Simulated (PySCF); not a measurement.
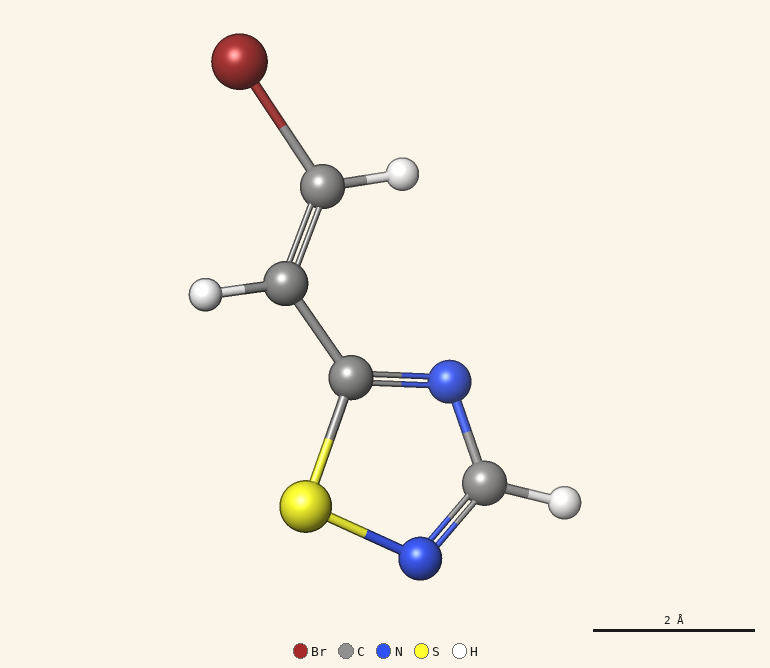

Double and triple bonds are drawn as two and three sticks.

The computed structure is the end point of a GFN2-xTB optimisation. No frequency run is at hand to confirm it as a minimum.

> What is the molecular formula?

C4H3BrN2S, 11 atoms: 4 carbon, 3 hydrogen, 1 bromine, 2 nitrogen and 1 sulfur.

> Name functional groups in it.

Among them: alkene, C–Br bond.

> What is its SMILES?

Br/C=C/c1ncns1

> Describe its rings.

Independent rings (smallest set): 1 of 5 members, 1 of them aromatic.

> How many bonds of each kind are drawn?

3 C–N, 3 C–H, 2 C–C, 1 C–Br, 1 N–S, 1 C–S.

More results for the same structure follow; atom numbers are the same in all pictures, views and colours differ.

Geometry

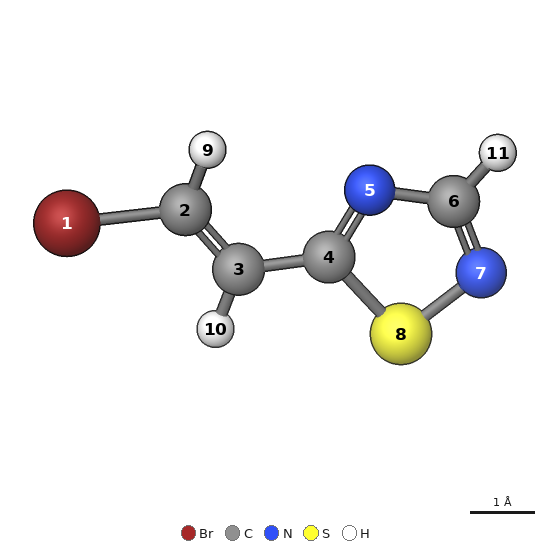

No frequency run is at hand to confirm it as a minimum.

Give the bond lengths.

```csv
bond,length (Å),order
Br1–C2,1.872,single
C2–C3,1.334,double
C2–H9,1.078,single
C3–C4,1.431,single
C3–H10,1.080,single
C4–N5,1.304,aromatic
C4–S8,1.756,aromatic
N5–C6,1.336,aromatic
C6–N7,1.307,aromatic
C6–H11,1.075,single
N7–S8,1.624,aromatic
```

Dipole moment

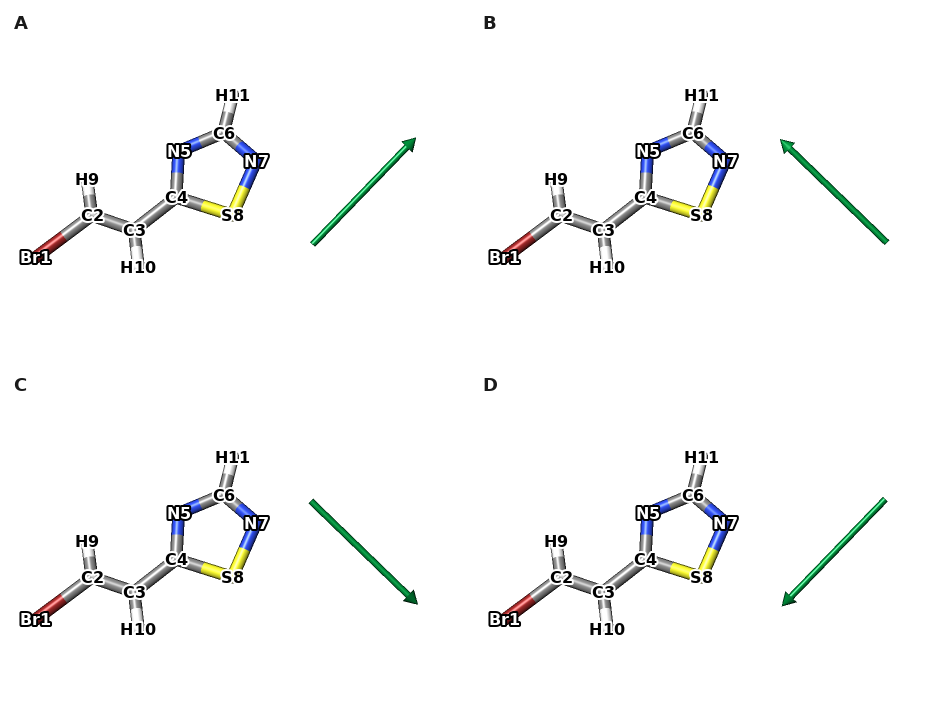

The same molecule four times, each with an arrow. No frequency run is at hand to confirm it as a minimum. Method: PBE0/pcSseg-1, gas phase (PySCF 2.14.0).

> Which arrow points along the dipole moment, from the negative to the positive end?

D. The dipole moment is 1.07 D; it points from the side of H11 to the side of Br1 (the outermost atoms at the two ends).

Ring current

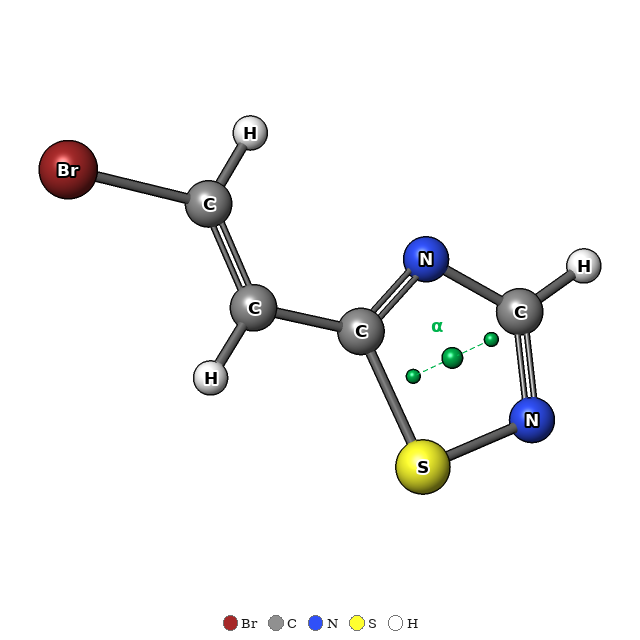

The small points mark where nucleus-independent chemical shifts (NICS) were computed: at the centre of each lettered ring and 1 Å above and below it. No frequency run is at hand to confirm it as a minimum. Method: GIAO PBE0/pcSseg-1 NMR shielding, non-relativistic, gas phase (PySCF 2.14.0).

Give NICS(0), NICS(1) and the out-of-plane component NICS(1)zz for each ring (means of the two sides).

```json
{"ring": "α", "members": "C2N2S", "NICS(0)": "−13.2", "NICS(1)": "−12.1", "NICS(1)zz": "−29.7"}
```

Values in ppm.

> What do the values say about the ring currents?

Ring α: diatropic, as in an aromatic ring. NICS is one index among several.

Quadrupole coupling

No frequency run is at hand to confirm it as a minimum. Electric field gradients from the ground-state density, PBE0/pcSseg-1 (PySCF 2.14.0), non-relativistic apart from any core potentials.

Give the largest field-gradient component, the quadrupole coupling constant and the asymmetry for 79Br at Br1 (Q = 313 mb), 14N at N5 (Q = 20.44 mb), 14N at N7 (Q = 20.44 mb), 33S at S8 (Q = −67.81 mb).

```tsv
atom	V_zz (a.u.)	e²qQ/h (MHz)	η
Br1	7.684	565.1	0.15
N5	−0.900	−4.32	0.11
N7	−0.954	−4.58	0.39
S8	2.068	−32.9	0.51
```

The geometry is semi-empirical. Around Br such bond lengths and angles can be off by a tenth of an ångström or more and by several degrees, and values that hang on the shape move with them.

Run time: the PBE0/pcSseg-1 NMR shielding run behind this (11 atoms in its input) took 41 s (wall time) on one thread (processor not recorded).
